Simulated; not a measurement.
# Cl2H2Sn: the cost of one run

Program: an electronic-structure code. Level of theory: RKS PBE/def2-SVP. These are calculated values, not measurements.

### Step 1. The system as given

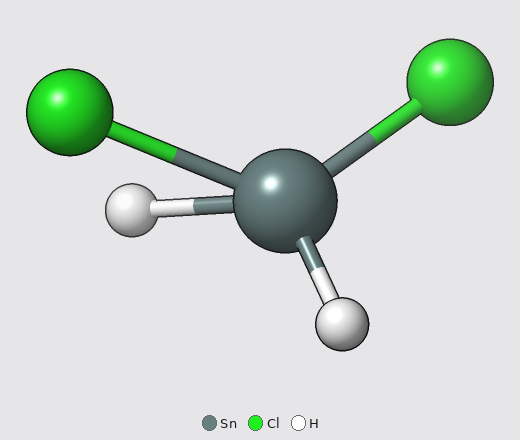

The starting structure, seen from a chosen angle (tin teal, chlorine green, hydrogen white).

As a file:

```xyz
5

Sn    0.0000    0.0000    0.0000
Cl    1.5152    0.0000    2.1251
H     1.9164    0.0000    0.3021
H    -0.8195    1.4198   -0.5794
Cl   -1.1351   -1.9666   -0.8025
```

### Step 2. Pulling towards end A

Springs on the bonds that form and break draw the guess towards this end; the thresholds are loose.

Input file input.yaml:

```yaml
crystal:
  periodic: [false, false, false]
  atoms:
    - { symbol: Sn, position_ang: [0.0, 0.0, 0.0] }
    - { symbol: Cl, position_ang: [1.5152, 0.0, 2.1251] }
    - { symbol: H, position_ang: [1.9164, 0.0, 0.3021] }
    - { symbol: H, position_ang: [-0.8195, 1.4198, -0.5794] }
    - { symbol: Cl, position_ang: [-1.1351, -1.9666, -0.8025] }
basis:
  gaussian: { orbitals: def2-SVP }
hamiltonian:
  xc: pbe
relax:
  f_tol: 0.15
  max_steps: 25
  restrain:
    - { distance: [1, 2], at: 2.57, k: 30.0 }
    - { distance: [0, 1], at: 2.41, k: 30.0 }
    - { distance: [0, 2], at: 1.74, k: 30.0 }
```

Launch:

```sh
$ dft run input.yaml --threads 1 --pin off --max-ram 2048MiB --backend cpu --events-out ev --progress --plain --runs-dir out
```

What time and memory should one allow on 1 thread of Arm Neoverse V2, shared host?

About 10 s, with a peak of 0.11 GiB.
